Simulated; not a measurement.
## Electronic structure of C3H6ClGa in real space

Input

```
crystal:
  periodic: [false, false, false]
  atoms:
    - { symbol: C, position_ang: [-1.82196, 0.76464, -1.50777] }
    - { symbol: C, position_ang: [-1.24468, -0.13517, -0.72182] }
    - { symbol: Ga, position_ang: [0.52744, 0.28315, 0.18629] }
    - { symbol: C, position_ang: [1.59967, -0.92238, 1.44596] }
    - { symbol: Cl, position_ang: [1.35193, 2.17607, -0.20764] }
    - { symbol: H, position_ang: [-1.36645, 1.73352, -1.68273] }
    - { symbol: H, position_ang: [-2.76455, 0.58941, -2.01159] }
    - { symbol: H, position_ang: [-1.72514, -1.09864, -0.56415] }
    - { symbol: H, position_ang: [1.50998, -0.55498, 2.47269] }
    - { symbol: H, position_ang: [1.27693, -1.96435, 1.42226] }
    - { symbol: H, position_ang: [2.65683, -0.87125, 1.16849] }
basis:
  gaussian: { orbitals: def2-SVP }
hamiltonian:
  xc: pbe0
relax:
  f_tol: 0.02
  max_steps: 50
output:
  orbitals: {}
```

Run with:

```sh
dft run input.yaml --threads 2 --pin off --max-ram 3072MiB --backend cpu --events-out ev --progress --plain --runs-dir out
```

The fields are those of the run's last geometry, not of the input's.

Level of theory: RKS PBE0/def2-SVP.

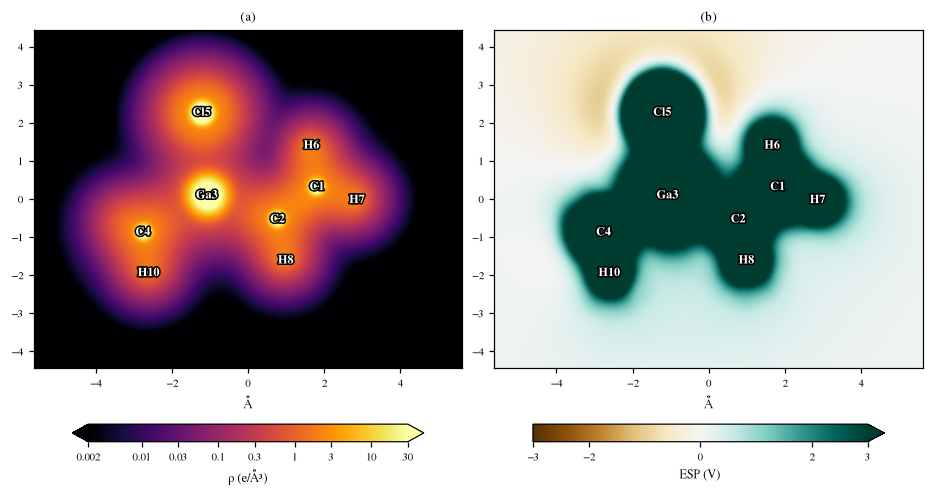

Figure 1. (a) total electron density; (b) molecular electrostatic potential on the plane of atoms C2, C1 and H7.

### What do the fields say about this system?

- The section cuts through C, Ga, Cl and H sites.
- C–C (1.34 Å): the density is about 2.3 e/Å³ at the midpoint.
- C–Ga (1.94 Å): ρ at the midpoint is about 0.82 e/Å³.
- Ga–Cl (2.18 Å): the density is about 0.64 e/Å³ at the midpoint.
- C–H (1.10 Å): ρ at the midpoint is about 2 e/Å³.
- In this plane, outside the dense part of the molecule, the potential is most negative (−1.0 V) near Cl5.

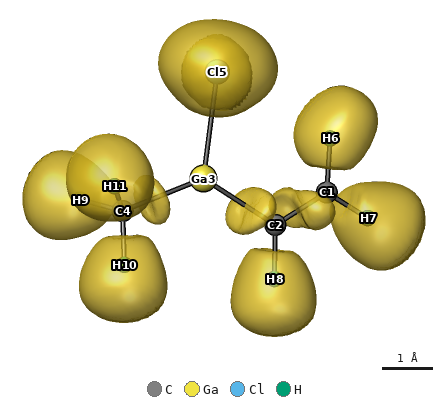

Figure 2. Isosurface of the electron localisation function at 0.8 (yellow), seen at a tilt. Only the valence region is drawn (cores and ρ < 0.01 e/Å³ removed).

### Describe the localisation domains.

The ELF exceeds this value in one region between bonded C–C atoms (shared pairs), six regions around hydrogen nuclei, two lobes of the valence shell of C pointing towards Ga (polar bonds) and one region wrapped around Cl (its valence shell). Along the contacts the grid gives the following. C–C (1.34 Å): the ELF peaks at about 0.90 between the atoms; a multiple bond. C–Ga (1.94 Å): the ELF peaks at about 0.90 in the valence shell of C, 0.7 Å from its nucleus, and is about 0.60 at the midpoint.

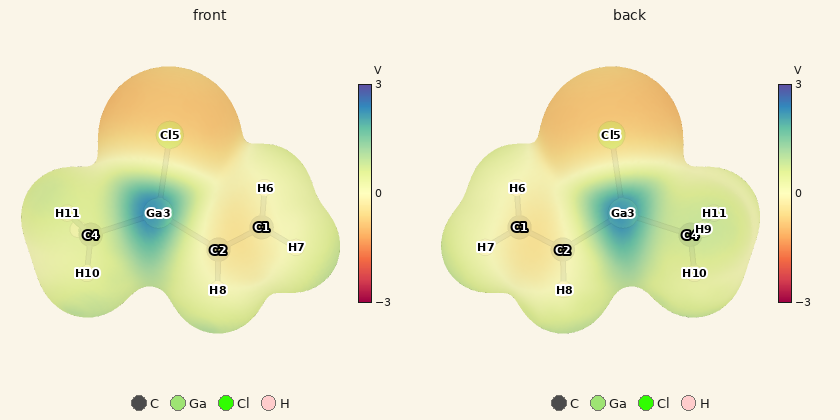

Figure 3. The electrostatic potential painted on the density surface at 0.002 e/bohr³, seen from the front and from behind; the colour scale runs from red (negative) to blue (positive).

### Which sites attract a positive test charge, and which a negative one?

A positive charge is drawn to the negative regions and a negative charge to the positive ones. The most negative region (about −1.0 V, or −23 kcal/mol for a unit charge) lies over Cl5, the most positive (about +2.3 V, or +53 kcal/mol for a unit charge) over Ga3.

Time and hardware: the PBE0/def2-SVP relaxation behind this (11 atoms in its input) took 21 s of wall time on 2 threads of Arm Neoverse V2, with a peak memory of 0.31 GiB. The host was shared with other jobs. The program was a development build.
